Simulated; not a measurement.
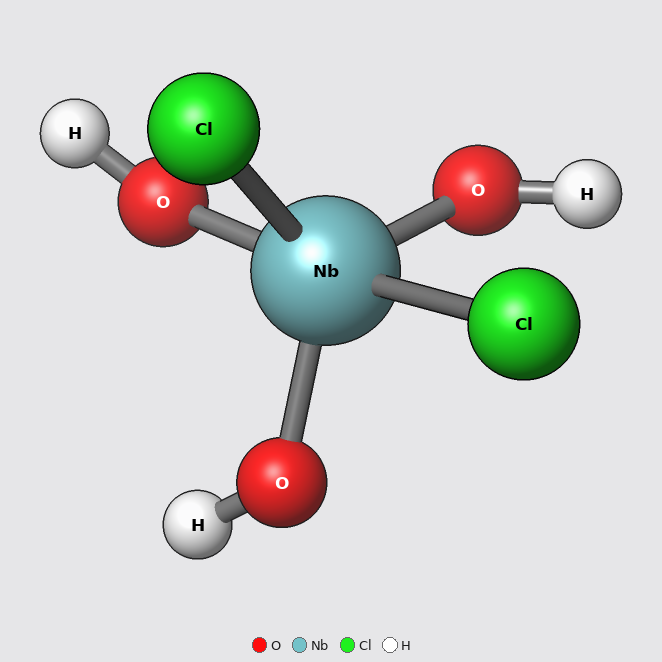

The picture shows the input geometry.

Input file:

```yaml
crystal:
  periodic: [false, false, false]
  atoms:
    - {symbol: O, position_ang: [1.782835, -0.322774, 0.264902]}
    - {symbol: Nb, position_ang: [0.000138, 0.230365, 0.061364]}
    - {symbol: O, position_ang: [-1.218064, -0.597999, 1.211776]}
    - {symbol: O, position_ang: [-0.282893, -0.958256, -1.356400]}
    - {symbol: Cl, position_ang: [-0.717791, 1.901163, -1.407452]}
    - {symbol: Cl, position_ang: [0.410877, 1.962794, 1.605053]}
    - {symbol: H, position_ang: [2.374239, 0.099086, 0.895121]}
    - {symbol: H, position_ang: [-1.759961, -1.361805, 0.996684]}
    - {symbol: H, position_ang: [-0.500876, -0.998773, -2.288147]}
basis:
  gaussian: {orbitals: def2-SVP}
hamiltonian: {xc: {name: r2SCAN}}
md: {timestep: 1 fs, n_steps: 20, ensemble: nvt_langevin, temperature: 300, initial_velocities: maxwell_boltzmann, friction: 0.01, seed: 926}
```

It was started with:

```sh
dft run in.yaml --threads 4 --pin off --events-out ev --progress --plain --max-ram 11315MiB
```

Output (its end):

```
mean field -32776.87280217 eV, -1204.5278585172 hartree, gradient 1.9e-5 eV, S^2 0.000000; 1 other end points of the search recorded, 0 dependent functions left out
the calculation of the forces begins
reference -32776.87283092 eV, -1204.5278595740 hartree; 37, 37 occupied and 87, 87 virtual orbitals, 1270 factors
md step    20: t =    20.00 fs  T =   174.2 K  F+E_penalty+E_count = -32776.87280217 eV  E_kin = 0.202702 eV  (35 SCF iters)
Total energy: -32776.87283092 eV, -1204.5278595740 hartree
Atom 0 at     1.833669    -0.313702     0.251352 Å, force    -1.382676    -0.001784    -0.384596 eV/Å
Atom 1 at    -0.016291     0.231918     0.072769 Å, force     0.688761    -0.724053    -0.824183 eV/Å
Atom 2 at    -1.290744    -0.552611     1.220317 Å, force     0.370039     0.103873    -0.118637 eV/Å
Atom 3 at    -0.348597    -1.009404    -1.358597 Å, force     0.100123     0.564574    -0.674632 eV/Å
Atom 4 at    -0.689965     1.894929    -1.430317 Å, force    -0.041890     0.037457    -0.083255 eV/Å
Atom 5 at     0.397711     1.964359     1.572831 Å, force     0.106823     0.363191     0.312104 eV/Å
Atom 6 at     2.427908     0.345699     0.621384 Å, force     0.331241     0.184570     0.276442 eV/Å
Atom 7 at    -1.361509    -1.508203     1.110167 Å, force    -0.308262    -0.420741     0.089041 eV/Å
Atom 8 at    -0.452748    -0.972728    -2.348135 Å, force     0.135840    -0.107088     1.407717 eV/Å
Dipole moment:     0.102012    -0.588140    -0.237617 e Å
```

The run converged.

The calculation behind this (9 atoms in its input) took 41 s of wall time on 4 threads of Intel Xeon 6975P-C. The host was shared, and the program was a development build.
